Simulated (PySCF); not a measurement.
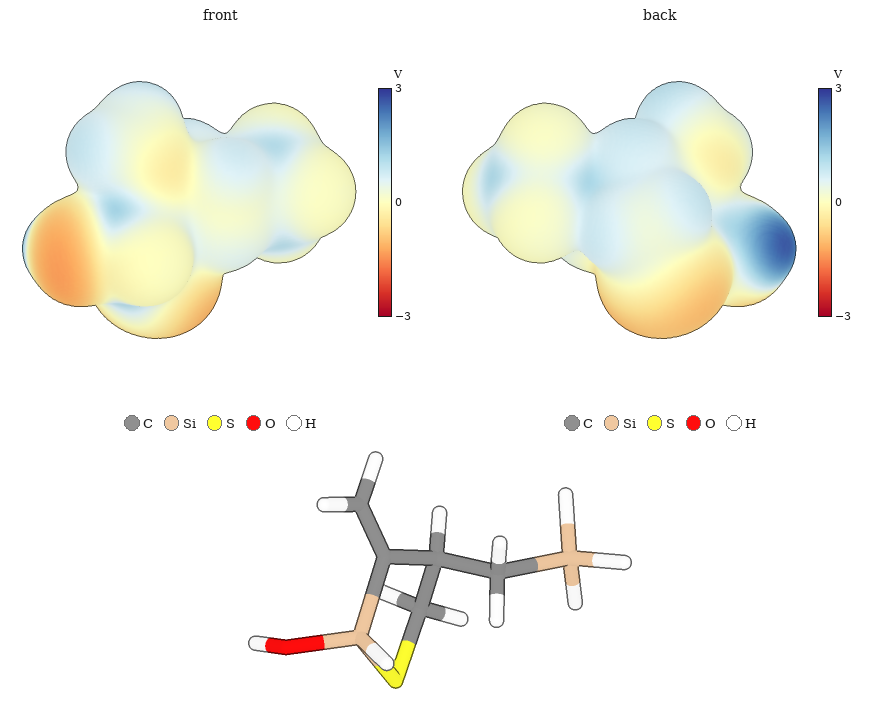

Figure. C₅H₁₂OSSi₂. The electrostatic potential painted on the density surface at 0.002 e/bohr³, seen from the front and from behind; red is negative and blue positive. The bare structure is drawn below in the same view.

Geometry: GFN2-xTB.

Computed with PBE0/pcSseg-1, SCF density, gas phase, non-relativistic in PySCF.

```xyz
21

C     1.4130   -1.9940    0.2630
C     1.0445   -0.7411    0.0413
C    -0.3173   -0.3577   -0.4709
C    -1.1669    0.1508    0.6993
Si   -3.0269    0.2965    0.3223
C    -0.1495    0.7099   -1.5471
S     1.0022    2.0408   -1.0247
Si    2.1253    0.7787    0.3090
O     3.6943    0.6179   -0.0684
H     2.3881   -2.2311    0.6543
H     0.7592   -2.8319    0.0693
H    -0.8086   -1.2263   -0.9257
H    -1.0317   -0.5335    1.5409
H    -0.7708    1.1154    1.0245
H    -3.4832   -0.9751   -0.2470
H    -3.3035    1.3731   -0.6293
H    -3.7305    0.5650    1.5761
H    -1.0933    1.1956   -1.7855
H     0.2626    0.2751   -2.4590
H     2.1860    1.3313    1.6476
H     3.9981    0.4576   -0.9593
```

> Which sites attract a positive test charge, and which a negative one?

A positive charge is drawn to the negative regions and a negative charge to the positive ones. The most negative region (about −1.3 V, or −30 kcal/mol for a unit charge) lies over O9, the most positive (about +2.5 V, or +58 kcal/mol for a unit charge) over H21. O9 is a likely acceptor of a hydrogen bond.

> What dipole moment does the calculation give?

Its dipole moment is 2.48 D.

Cost: the PBE0/pcSseg-1 NMR shielding run behind this (21 atoms in its input) took 2.2 min on one thread of Arm Neoverse N1, with a peak memory of 1.1 GiB. The host was shared, so the time is rough.
